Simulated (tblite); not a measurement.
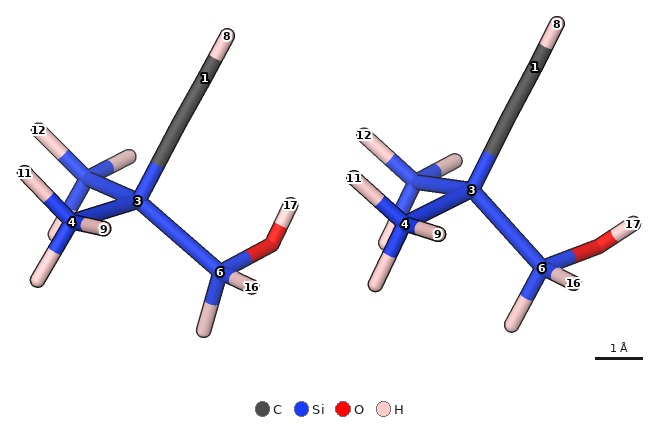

Two geometries of C2H10OSi4, drawn at one scale. One is the start of a relaxation, the other its converged end. The picture is a stick view, seen at a tilt.

These are results of GFN2-xTB geometry optimisation, gas phase (tblite), not measurements. 

Which geometry has the lower energy?

The left one is the relaxed one. Over 79 geometry steps the energy falls by 0.325 eV. An H atom moves most after the best rigid fit: 0.53 Å. Largest moves by element: H 0.53 Å, Si 0.26 Å, C 0.26 Å, O 0.10 Å. Among the contacts that change: Si–Si 2.265 → 2.334 Å, H–Si 1.499 → 1.467 Å, O–Si 1.661 → 1.630 Å, H–O 0.971 → 0.952 Å. Among the angles between lasting bonds that change: O–Si–H 109.4° → 100.0°, C–Si–Si 112.3° → 103.8°, Si–Si–Si 106.0° → 114.0°. Among other motions, groups turn about O–Si by about 30°.

The GFN2-xTB geometry optimisation behind this (17 atoms in its input) needed 0.91 s of wall time on one thread of Arm Neoverse V1, with a peak memory of 0.18 GiB. The host was shared with other jobs, which can slow a run.
